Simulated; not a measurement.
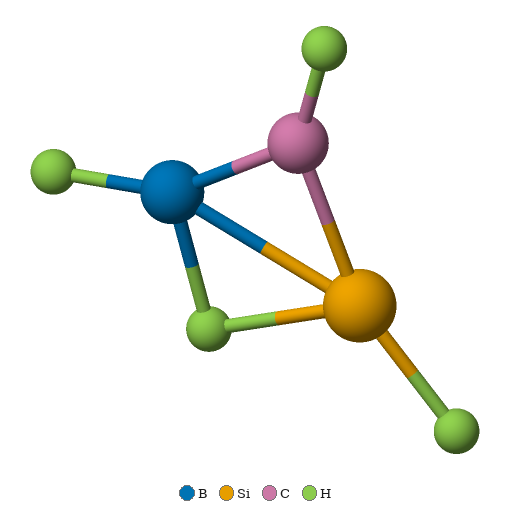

Charge +1, singlet. The computed structure is the end point of a PBE0-D4/def2-TZVP optimisation. No frequency run is at hand to confirm it as a minimum. Level of theory: RKS PBE0-D4/def2-TZVPP.

Question: Give the HOMO–LUMO gap at this level.

Answer: 6.67 eV.

Question: Give the dispersion correction at this level.

Answer: −7.3 kJ/mol.

Question: Give the HOMO energy (Kohn–Sham orbital) at this level.

Answer: −14.56 eV.

Time and hardware: the PBE0-D4/def2-TZVPP run behind this (7 atoms in its input) needed 1.4 s (wall time) on 2 threads of Arm Neoverse V2. The host was shared, so the time is rough. The program was a development build.
